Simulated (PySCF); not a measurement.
Run report: CH9ClSSi3, NMR shielding calculation

CH9ClSSi3, computed with GIAO wB97X-D/6-31G* NMR shielding, non-relativistic, gas phase (PySCF 2.14.0).

The geometry comes from this level: GFN2-xTB. It belongs to a series of runs on one base structure; here: wB97X-D/6-31G*; conv 1e-06. Figures and captions count atoms from 1; the log counts them from 0 in places.

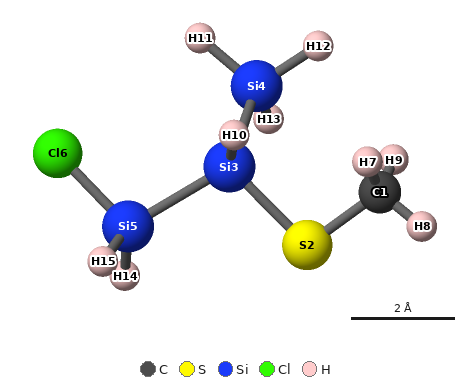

Figure 1. The structure as given in the input (ball-and-stick view, seen at a tilt; atoms are numbered from 1 in the order of the input).

### Results in brief

```tsv
quantity	value
outcome	converged
total energy	−1770.324063 hartree
HOMO	−8.56 eV
LUMO	0.66 eV
dipole moment	1.96 D
isotropic shielding, C	181.3 ppm
isotropic shielding, S	761.7 ppm
isotropic shielding, Si	426.0 to 497.9 ppm
isotropic shielding, Cl	1070.6 ppm
isotropic shielding, H	27.1 to 30.8 ppm
hardware	1 CPU thread, shared host
wall time	30 s
peak memory	0.75 GiB
```

Settings chosen away from the usual ones: wB97X-D/6-31G*; conv 1e-06.

### Input
```
{"job": {"kind": "nmr", "xc": "wB97X-D", "basis": "6-31G*", "pop": true, "scf": {"conv": 1e-06}}, "charge": 0, "multiplicity": 1}
C      2.665462     0.152739     0.390955
S      1.567238    -1.062422    -0.391029
Si    -0.346019    -0.306130     0.302075
Si    -0.714943     1.878049    -0.449297
Si    -1.862865    -1.956709    -0.280305
Cl    -3.675938    -1.115320     0.097544
H      2.457768     0.198756     1.455683
H      3.682256    -0.187967     0.226076
H      2.520644     1.126204    -0.068136
H     -0.144650    -0.309342     1.767839
H     -2.060469     2.294581    -0.059680
H      0.225217     2.862751     0.102350
H     -0.601225     1.965293    -1.908110
H     -1.880091    -2.329701    -1.694457
H     -1.836800    -3.202792     0.486579
```

The first line tells a small driver script what to run in PySCF; the rest is the geometry in Å.

Command:
```bash
OMP_NUM_THREADS=1 python <driver script> task.json out
```

### Output
```
final grid: 118832 points
cycle   1  E = -1770.2702813612  dE =  2.311e-01  |g| = 3.690e-01  |ddm| = 3.362e+00
cycle   2  E = -1770.3023990209  dE = -3.212e-02  |g| = 2.559e-01  |ddm| = 9.870e-01
cycle   3  E = -1770.3237259500  dE = -2.133e-02  |g| = 2.501e-02  |ddm| = 4.064e-01
cycle   4  E = -1770.3240354169  dE = -3.095e-04  |g| = 7.959e-03  |ddm| = 6.120e-02
cycle   5  E = -1770.3240615165  dE = -2.610e-05  |g| = 2.095e-03  |ddm| = 1.795e-02
cycle   6  E = -1770.3240632520  dE = -1.736e-06  |g| = 7.174e-04  |ddm| = 4.488e-03
cycle   7  E = -1770.3240634477  dE = -1.957e-07  |g| = 1.746e-04  |ddm| = 1.441e-03
converged SCF energy = -1770.3240634477

GIAO shielding tensors (ppm)
atom      isotropic    diamagn.    paramagn.     s11        s22        s33       span
  0 C      181.275     253.163     -71.888    169.088    175.807    198.931     29.843
  1 S      761.660    1057.953    -296.293    659.678    681.048    944.254    284.576
  2 Si     432.479     880.921    -448.442    374.309    423.371    499.757    125.448
  3 Si     497.880     881.958    -384.077    478.163    500.525    514.952     36.789
  4 Si     425.962     878.615    -452.653    395.703    403.441    478.741     83.038
  5 Cl    1070.598    1147.586     -76.988    995.312   1100.263   1116.219    120.906
  6 H       30.813      31.247      -0.434     25.772     29.000     37.667     11.895
  7 H       30.518      29.973       0.544     24.588     27.462     39.504     14.916
  8 H       30.585      31.728      -1.143     24.766     29.643     37.345     12.579
  9 H       27.524      31.107      -3.583     24.072     26.363     32.138      8.066
 10 H       28.832      29.791      -0.959     24.711     27.708     34.076      9.366
 11 H       28.696      30.249      -1.553     24.853     27.472     33.763      8.910
 12 H       28.794      30.104      -1.310     25.773     26.563     34.046      8.273
 13 H       27.193      28.887      -1.694     23.146     26.423     32.009      8.863
 14 H       27.058      28.200      -1.142     22.758     26.150     32.267      9.509
```

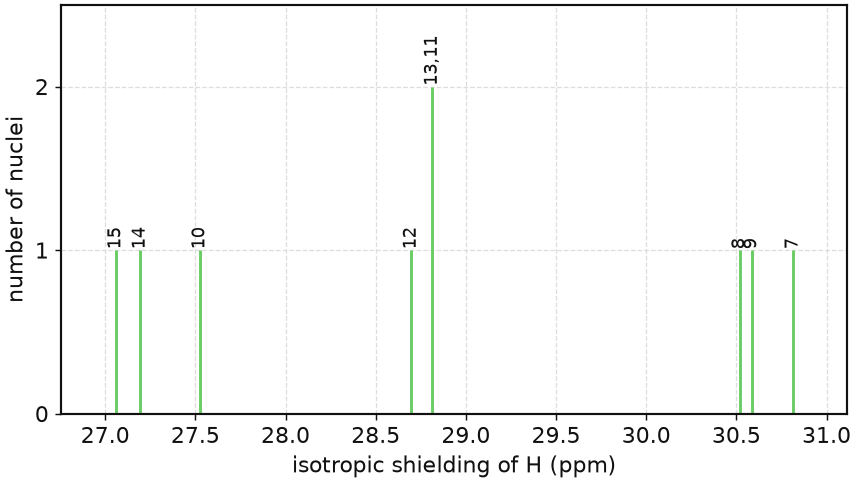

Figure 2. Isotropic shieldings of the hydrogen nuclei in this fixed geometry, labelled by atom number; shielding grows to the right, so chemical shift grows to the left. The least shielded is H15 (27.1 ppm), the most shielded H7 (30.8 ppm).

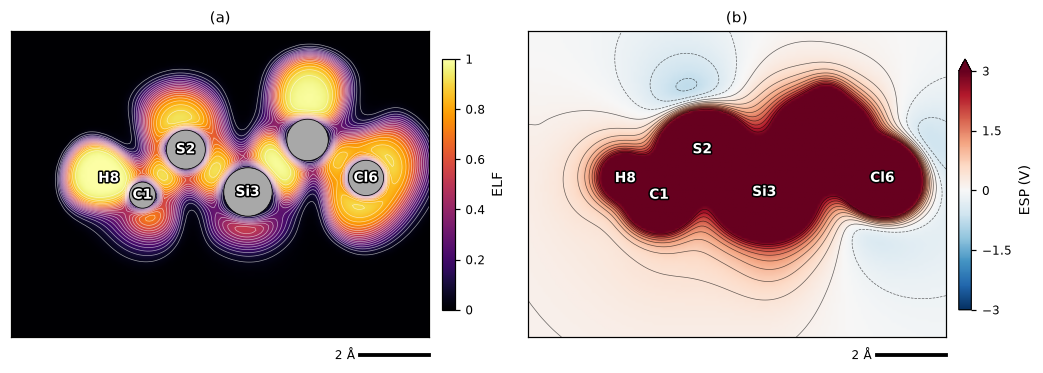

Figure 3. (a) ELF; (b) electrostatic potential on the plane of atoms C1, S2 and Si3. Grey discs, where drawn, cover atomic cores. C–S (1.81 Å): the ELF peaks at about 0.90 between the atoms, which marks localised, shared-pair bonding. C–H (1.08 Å): the ELF climbs to about 1 towards the hydrogen, as it does in any bond to H; a covalent bond by its length.

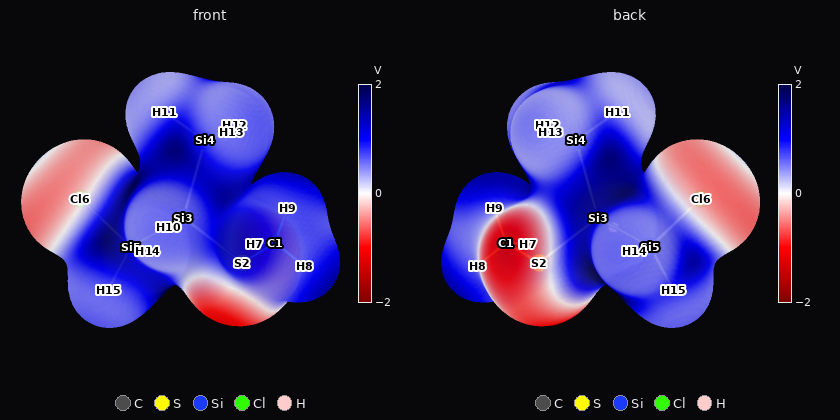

Figure 4. The electrostatic potential painted on the density surface at 0.004 e/bohr³, seen at a tilt and from behind; the colour scale runs from red (negative) to blue (positive).

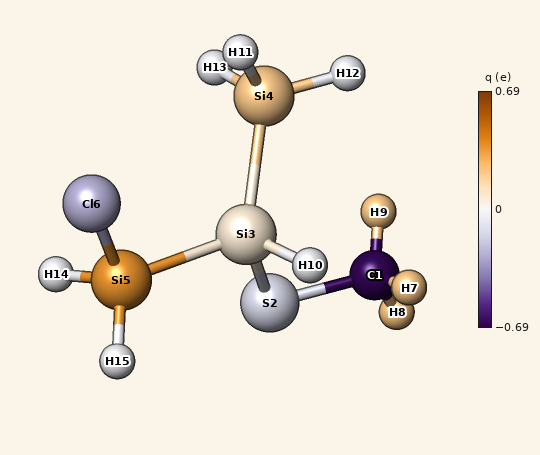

Figure 5. Mulliken charges, as the colour of each atom (ball-and-stick view, seen at a tilt; atoms are numbered from 1 in the order of the input; Mulliken charges depend strongly on the basis). By element: C −0.66, S −0.13, Si +0.07 to +0.37, Cl −0.26 and H −0.05 to +0.22 e.

Hardware used: one thread of Intel Xeon Platinum 8488C. The machine was shared with other jobs.
